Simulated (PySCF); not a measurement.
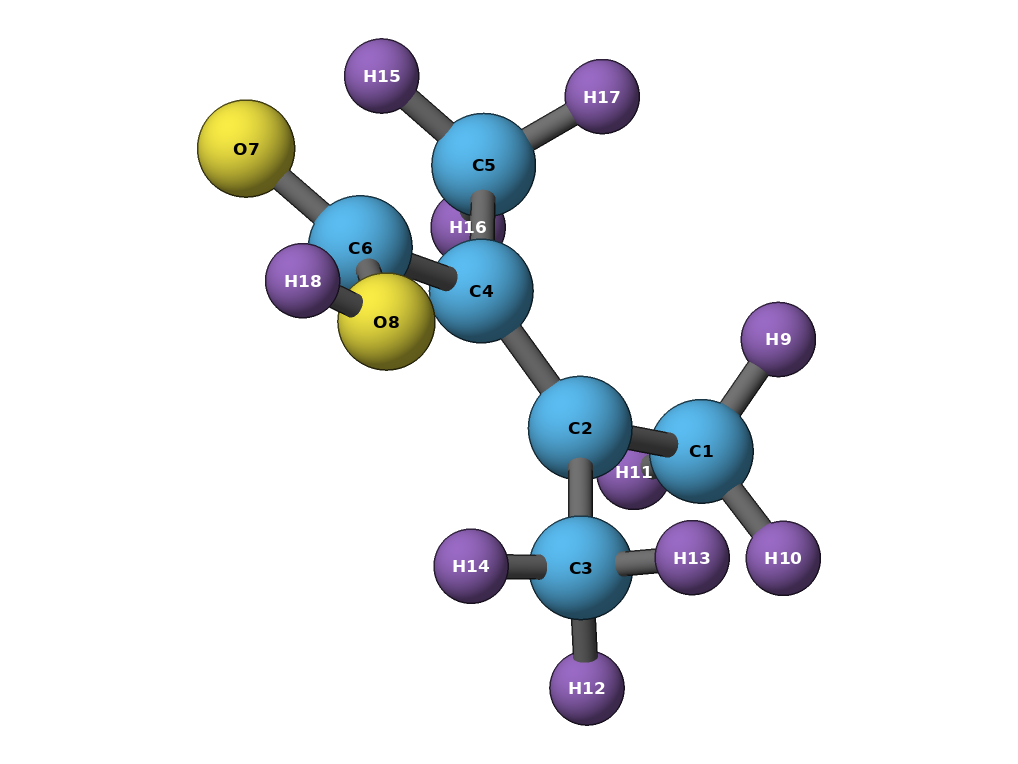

Geometry: an end point of a reaction path computed with GFN2-xTB. Method: GIAO PBE0/pcSseg-1 NMR shielding, non-relativistic, gas phase (PySCF 2.14.0). Principal shieldings σ11 ≤ σ22 ≤ σ33, span Ω = σ33 − σ11, skew κ = 3(σiso − σ22)/Ω.

Which O atom has the most anisotropic shielding?

Answer. O7, with a span of 573 ppm.

Give the shielding tensors of the O atoms.

```csv
atom,σ11,σ22,σ33,σiso,Ω,κ
O7,−314.8,−236.1,258.3,−97.5,573.1,0.73
O8,−12.0,143.0,239.6,123.5,251.6,−0.23
```

Shieldings and span in ppm.

Cost: the PBE0/pcSseg-1 NMR shielding run behind this (18 atoms in its input) needed 23 s of wall time on one thread of Arm Neoverse V2, with a peak memory of 0.85 GiB. The host was shared with other jobs, which can slow a run.
